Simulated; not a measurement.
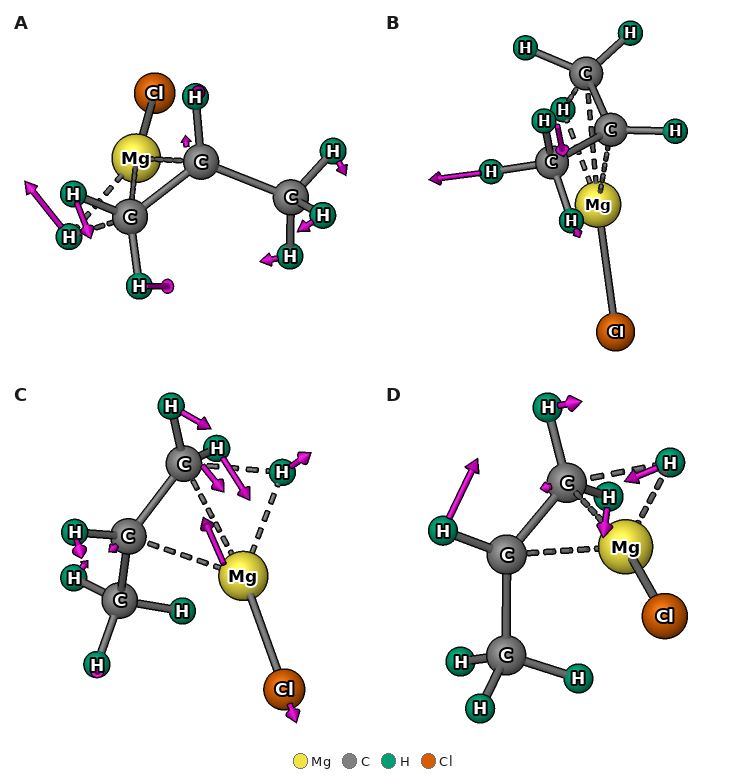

4 normal modes of one molecule or complex, as arrows. Broken sticks mark bonds that form or break. Harmonic vibrations computed with RKS PBE0-D4/def2-TZVP at a stationary point of the same level. It is a saddle point of order 1.

### Match the panels to the wavenumbers 398 cm⁻¹, 565 cm⁻¹, 1270 cm⁻¹, 3054 cm⁻¹.

A: 398 cm⁻¹
B: 3054 cm⁻¹
C: 565 cm⁻¹
D: 1270 cm⁻¹

The PBE0-D4/def2-TZVP vibrational analysis behind this (12 atoms in its input) needed 86 s (wall time) on 8 threads (processor not recorded). The program was a development build.
